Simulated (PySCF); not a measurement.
C$_{3}$H$_{9}$O$_{4}$P

The calculation's input:

```
{"job": {"kind": "nmr", "xc": "PBE0", "basis": "pcSseg-1"}, "charge": 0, "multiplicity": 1}
C      2.312958    -1.152009     0.024031
O      0.966392    -1.053840    -0.410444
P      0.002074     0.025979     0.271965
O      0.113778     0.158232     1.740543
O     -1.431566    -0.400122    -0.296678
C     -2.133235    -1.471110     0.312145
O      0.314526     1.343791    -0.578308
C     -0.203653     2.590831    -0.145514
H      2.927582    -0.369675    -0.448606
H      2.377559    -1.056056     1.118723
H      2.685745    -2.138139    -0.283064
H     -1.738494    -2.437796    -0.038527
H     -3.186470    -1.382458     0.016286
H     -2.052386    -1.418703     1.408954
H     -0.150238     2.677029     0.950733
H      0.406680     3.378263    -0.606498
H     -1.249461     2.705789    -0.471282
```

Command:

```sh
OMP_NUM_THREADS=1 python probes_run.py task.json out
```

Geometry: PBE0-D3(BJ)/def2-SVP.

Level of theory: PBE0/pcSseg-1, SCF density, gas phase, non-relativistic (PySCF).

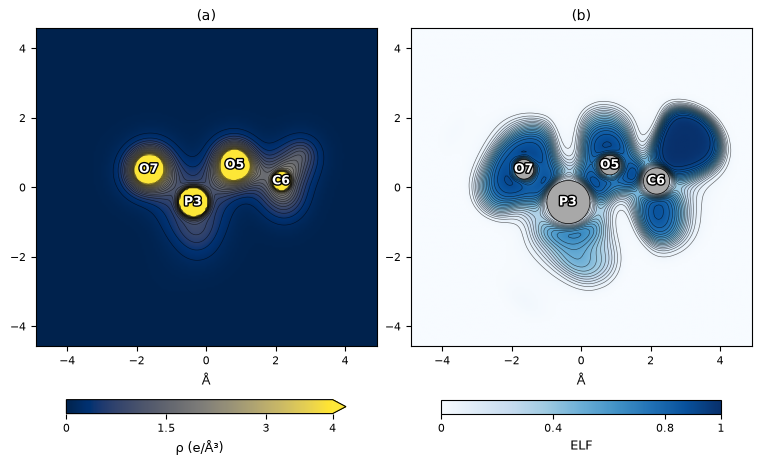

Figure 1. (a) total electron density; (b) electron localisation function on the plane of atoms P3, O5 and C6. Grey discs cover the atomic cores in the ELF map.

What do the fields say about this system?

Answer.
- The plane passes through P, O and C nuclei.
- C–O (1.42 Å): the density is about 2 e/Å³ at the midpoint, with its minimum of 1.7 e/Å³ about 0.5 Å from C; the ELF peaks at about 0.90 between the atoms: a polar covalent bond.
- P–O (1.60 Å): the density is about 1.5 e/Å³ at the midpoint; the ELF peaks at about 0.85 between the atoms; a polar covalent bond.
- The ELF also peaks beside O7 and O5, away from the bonds: lone-pair regions.

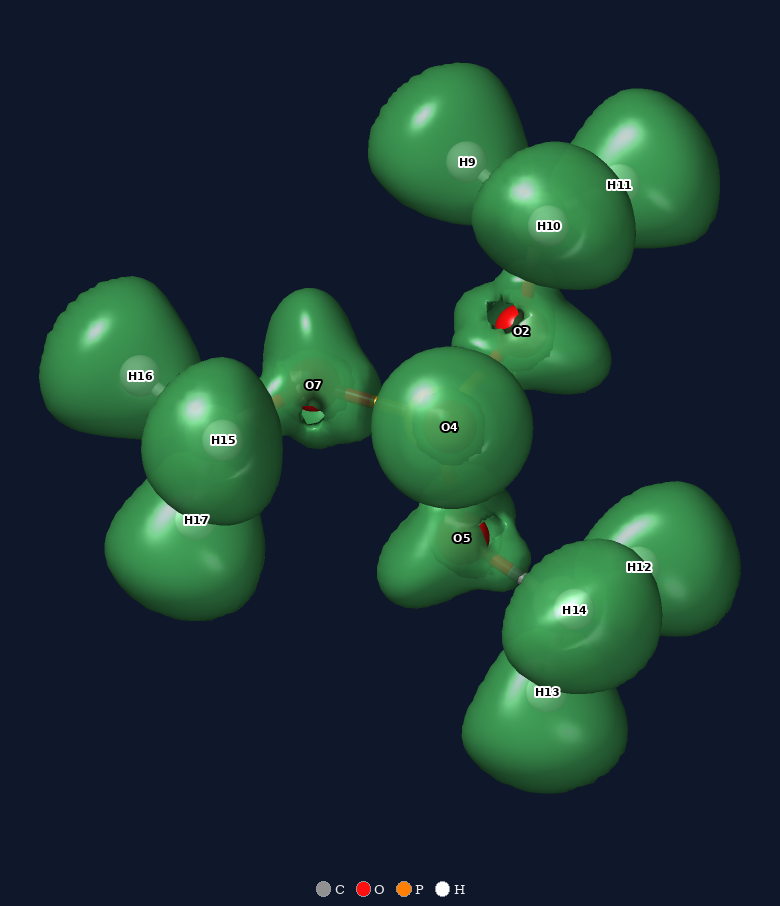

Figure 2. Isosurface of the electron localisation function at 0.75 (green), seen across its widest extent. Only the valence region is drawn (cores and ρ < 0.01 e/Å³ removed).

Where are the electrons localised?

Answer. The surface consists of nine regions around hydrogen nuclei, three regions on O in which the atom's valence shell and bonds are merged and one region wrapped around O (its lone pairs, merged into a ring or cap). Profiles from the grid: P–O (1.48 Å): the ELF peaks at about 0.80 between the atoms: a short, strongly polar bond.

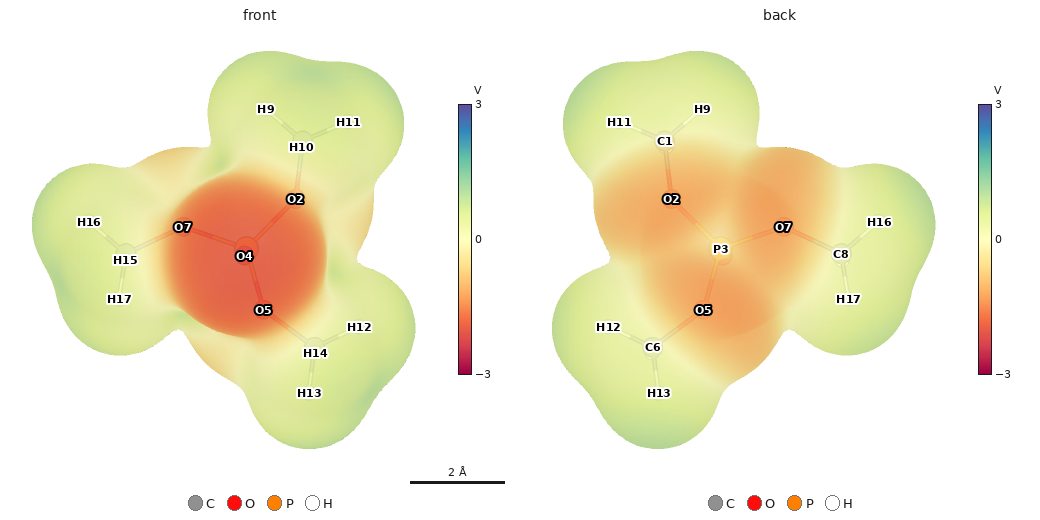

Figure 3. The electrostatic potential painted on the density surface at 0.002 e/bohr³, seen from the front and from behind; the colour scale runs from red (negative) to blue (positive).

Where is the surface potential most negative and most positive?

Answer. The most negative region (about −2.0 V) lies over O4, the most positive (about +0.9 V) over the C and H atoms. O4 is a likely acceptor of a hydrogen bond.

What dipole moment does the calculation give?

Answer. Its dipole moment is 0.77 D.

Run time: the PBE0/pcSseg-1 NMR shielding run behind this (17 atoms in its input) needed 42 s of wall time on one thread of Arm Neoverse V1, with a peak memory of 1.1 GiB. The host was shared, so the time is rough.
